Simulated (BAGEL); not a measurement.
**C3H2N2 (SMILES N#CC1=NC1): HF/cc-pVDZ (density fitting with qzvpp-jkfit)**

What is the vertical singlet–triplet gap of C3H2N2 at HF/cc-pVDZ (density fitting with qzvpp-jkfit)? 

Program for the calculation: BAGEL 1.2.2.

### Step 1. The system as given

The species is C3H2N2 (7 atoms), meant as a singlet with charge 0. As SMILES, `N#CC1=NC1`. The coordinates come from a GFN2-xTB relaxation.

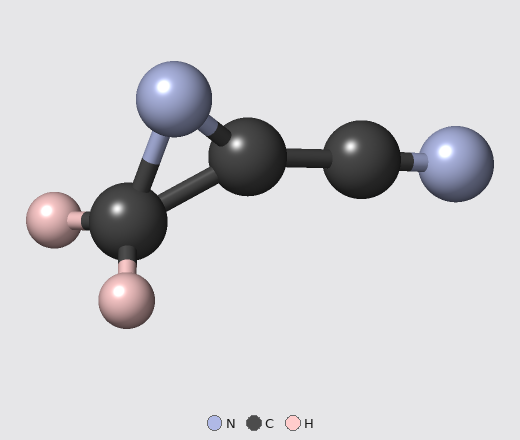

Viewed from a chosen angle; nitrogen light blue, carbon dark grey, hydrogen pink.

### Step 2. A single-point energy at HF/cc-pVDZ (density fitting with qzvpp-jkfit)

input.json reads:

```json
{ "bagel" : [

{
  "title" : "molecule",
  "basis" : "cc-pvdz.json",
  "df_basis" : "qzvpp-jkfit",
  "angstrom" : true,
  "geometry" : [
    { "atom" : "N", "xyz" : [       0.119930,      -2.270070,       1.571070 ] },
    { "atom" : "C", "xyz" : [       0.037570,      -1.437680,       0.784010 ] },
    { "atom" : "C", "xyz" : [      -0.056340,      -0.418140,      -0.137920 ] },
    { "atom" : "N", "xyz" : [      -0.251230,      -0.068610,      -1.334340 ] },
    { "atom" : "C", "xyz" : [       0.007880,       1.027580,      -0.373500 ] },
    { "atom" : "H", "xyz" : [       0.971630,       1.516600,      -0.420650 ] },
    { "atom" : "H", "xyz" : [      -0.829440,       1.650320,      -0.088680 ] }
  ]
},

{ "title" : "hf" },

{ "title" : "print", "file" : "orbitals.molden", "orbitals" : true }

]}
```

The basis set cc-pVDZ is read from a file made from the Basis Set Exchange's data (not shown).

Command:

```
$ BAGEL_NUM_THREADS=1 BAGEL input.json > input.out
```

Output:

```text
* using 1 threads per process

  ===============================================================
  ===============================================================

  *** Geometry ***

  { "atom" : "N", "xyz" : [      0.226635,     -4.289811,      2.968892 ] },
  { "atom" : "C", "xyz" : [      0.070997,     -2.716821,      1.481564 ] },
  { "atom" : "C", "xyz" : [     -0.106467,     -0.790170,     -0.260631 ] },
  { "atom" : "N", "xyz" : [     -0.474756,     -0.129654,     -2.521537 ] },
  { "atom" : "C", "xyz" : [      0.014891,      1.941845,     -0.705813 ] },
  { "atom" : "H", "xyz" : [      1.836115,      2.865959,     -0.794913 ] },
  { "atom" : "H", "xyz" : [     -1.567414,      3.118653,     -0.167581 ] },

  Number of auxiliary basis functions:      415

  Since a DF basis is specified, we compute 2- and 3-index integrals:
    o Being stored without compression. Storage requirement is 0.021 GB

  Number of basis functions:       80
  Number of electrons      :       34

    * METHOD: MOLECULE                             0.14

  *** RHF ***

  === Nuclear Repulsion ===
   132.2361054969

      * DIIS with orbital gradients will be used.

  === RHF iteration (cc-pvdz.json) ===
      0       -223.36372292          0.01938243           0.03
      1       -223.43440425          0.01915535           0.03
      2       -223.57244638          0.00204953           0.03
      3       -223.57592730          0.00066285           0.03
      4       -223.57623314          0.00025574           0.03
      5       -223.57631021          0.00014549           0.03
      6       -223.57633612          0.00007701           0.03
      7       -223.57634640          0.00002564           0.03
      8       -223.57634757          0.00001352           0.03
      9       -223.57634777          0.00000834           0.03
     10       -223.57634786          0.00000384           0.03
     11       -223.57634788          0.00000202           0.03
     12       -223.57634789          0.00000106           0.03
     13       -223.57634789          0.00000054           0.03
     14       -223.57634789          0.00000016           0.03
     15       -223.57634789          0.00000010           0.03
     16       -223.57634789          0.00000004           0.03
     17       -223.57634789          0.00000002           0.03
     18       -223.57634789          0.00000001           0.03
     19       -223.57634789          0.00000001           0.03
    * SCF iteration converged.

    * Permanent dipole moment:
           (   -0.077239,    -1.020874,    -0.003166) a.u.

    * METHOD: HF                                   0.73

    * METHOD: PRINT                                0.01

  ===============================================================
```

It took 1.1 s on 1 thread of Arm Neoverse V2, shared host; peak memory 0.096 GiB.

### Step 3. The triplet at the same level

job.json reads:

```json
{ "bagel": [

{
  "title": "molecule",
  "basis": "cc-pvdz.json",
  "df_basis": "qzvpp-jkfit",
  "angstrom": true,
  "geometry": [
    { "atom": "N", "xyz": [    0.119930,   -2.270070,    1.571070 ] },
    { "atom": "C", "xyz": [    0.037570,   -1.437680,    0.784010 ] },
    { "atom": "C", "xyz": [   -0.056340,   -0.418140,   -0.137920 ] },
    { "atom": "N", "xyz": [   -0.251230,   -0.068610,   -1.334340 ] },
    { "atom": "C", "xyz": [    0.007880,    1.027580,   -0.373500 ] },
    { "atom": "H", "xyz": [    0.971630,    1.516600,   -0.420650 ] },
    { "atom": "H", "xyz": [   -0.829440,    1.650320,   -0.088680 ] }
  ]
},
{ "title": "uhf", "nopen": 2 },
{ "title": "print", "file": "orbitals.molden", "orbitals": true }

]}
```

The basis set cc-pVDZ is read from a file made from the Basis Set Exchange's data (not shown).

Command:

```
$ BAGEL_NUM_THREADS=1 BAGEL job.json > job.out
```

Output:

```text
* using 1 threads per process

  ===============================================================
  ===============================================================

  *** Geometry ***

  { "atom" : "N", "xyz" : [      0.226635,     -4.289811,      2.968892 ] },
  { "atom" : "C", "xyz" : [      0.070997,     -2.716821,      1.481564 ] },
  { "atom" : "C", "xyz" : [     -0.106467,     -0.790170,     -0.260631 ] },
  { "atom" : "N", "xyz" : [     -0.474756,     -0.129654,     -2.521537 ] },
  { "atom" : "C", "xyz" : [      0.014891,      1.941845,     -0.705813 ] },
  { "atom" : "H", "xyz" : [      1.836115,      2.865959,     -0.794913 ] },
  { "atom" : "H", "xyz" : [     -1.567414,      3.118653,     -0.167581 ] },

  Number of auxiliary basis functions:      415

  Since a DF basis is specified, we compute 2- and 3-index integrals:
    o Being stored without compression. Storage requirement is 0.021 GB

  Number of basis functions:       80
  Number of electrons      :       34

    * METHOD: MOLECULE                             0.14

  *** Open-shell HF ***

  === Nuclear Repulsion ===
   132.2361054969

      * DIIS with orbital gradients will be used.

  === UHF iteration (cc-pvdz.json) ===
      0       -223.22736572          0.03363392           0.06
      1       -223.32743621          0.03289745           0.06
      2       -223.35448085          0.02868776           0.06
      3       -223.45647345          0.00234690           0.06
      4       -223.46060258          0.00129184           0.06
      5       -223.46219893          0.00086201           0.06
      6       -223.46361317          0.00061203           0.07
      7       -223.46441129          0.00036544           0.07
      8       -223.46477935          0.00023590           0.07
      9       -223.46494310          0.00014623           0.07
     10       -223.46506282          0.00009474           0.06
     11       -223.46511735          0.00006100           0.06
     12       -223.46516263          0.00003886           0.07
     13       -223.46518268          0.00002795           0.07
     14       -223.46520041          0.00001816           0.06
     15       -223.46520642          0.00001296           0.06
     16       -223.46521165          0.00000838           0.06
     17       -223.46521292          0.00000576           0.07
     18       -223.46521352          0.00000518           0.06
     19       -223.46521380          0.00000425           0.07
     20       -223.46521387          0.00000417           0.06
     21       -223.46521391          0.00000420           0.06
     22       -223.46521390          0.00000417           0.06
     23       -223.46521382          0.00000392           0.06
     24       -223.46521377          0.00000338           0.06
     25       -223.46521373          0.00000302           0.06
     26       -223.46521371          0.00000256           0.06
[... 42 lines of this table left out ...]
     69       -223.46521367          0.00000002           0.06
     70       -223.46521367          0.00000002           0.06
     71       -223.46521367          0.00000002           0.06
     72       -223.46521367          0.00000002           0.06
     73       -223.46521367          0.00000002           0.06
     74       -223.46521367          0.00000002           0.06
     75       -223.46521367          0.00000001           0.06
     76       -223.46521367          0.00000001           0.06
     77       -223.46521367          0.00000001           0.06
     78       -223.46521367          0.00000001           0.06
     79       -223.46521367          0.00000001           0.06
     80       -223.46521367          0.00000001           0.06
     81       -223.46521367          0.00000001           0.06
    * SCF iteration converged.

    * S^2 (UHF) is 2.1716

    * Permanent dipole moment:
           (   -0.019787,    -1.690635,     0.576836) a.u.

    * METHOD: UHF                                  5.38

    * METHOD: PRINT                                0.01

  ===============================================================
```

Wall time 5.7 s (1 thread of Arm Neoverse V2, shared host); peak memory 0.096 GiB.

### Step 4. What came out

Level: HF/cc-pVDZ (density fitting with qzvpp-jkfit).

```
                                        quantity          value
                           singlet: total energy  -223.57635 Eh
                          singlet: dipole moment         2.60 D
                            singlet: HOMO energy      -11.79 eV
                            singlet: LUMO energy        1.58 eV
                          singlet: HOMO–LUMO gap       13.37 eV
                           triplet: total energy  -223.46521 Eh
                          triplet: dipole moment         4.54 D
                                   triplet: ⟨S²⟩          2.172
vertical energy of the triplet above the singlet       3.024 eV
```

**Reading.** At this shape the triplet lies 3.02 eV (70 kcal/mol) above the singlet. ⟨S²⟩ (triplet) is 2.17 where a pure triplet has 2.00: the reference is spin-contaminated.
